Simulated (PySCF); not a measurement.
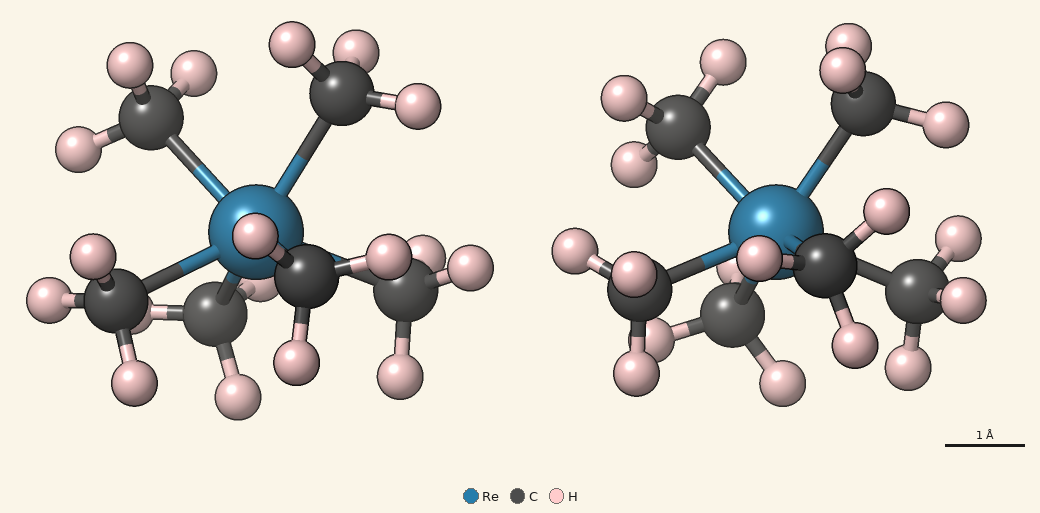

Two geometries of C$_{6}$H$_{18}$Re (charge +1), drawn at one scale. One is the start of a relaxation, the other its converged end. The picture is a ball-and-stick view, seen at a tilt.

Theory: RKS PBE, Re def2-SVP with ECP60, C def2-SVP, H def2-SVP; non-relativistic Hamiltonian with scalar-relativistic core potentials; density fitting (PySCF 2.14.0). (symmetry kept (C3h))

**Which of the two is the end point?**

The left one is the relaxed one. Over 16 geometry steps the energy falls by 1.923 eV. The largest force component goes from 1.5 to 0.008 eV/Å. The largest moves after the best rigid fit, 0.65 Å, are those of H atoms. Largest moves by element: H 0.65 Å, C 0.16 Å. Re stays in place. Among the contacts that change: C–Re 2.014 → 2.130 Å, C–H 1.090 → 1.105 Å. Bond angles that change, for instance: Re–C–H 109.5° → 114.9°, C–Re–C 82.6° → 80.0°, Re–C–H 109.5° → 107.3°. Among other motions, groups turn about C–Re by about 30°, C–Re by about 30°, C–Re by about 30°.

The PySCF run behind this (25 atoms in its input) took 3.5 min on 4 threads of Arm Neoverse V2. The host was shared with other jobs.
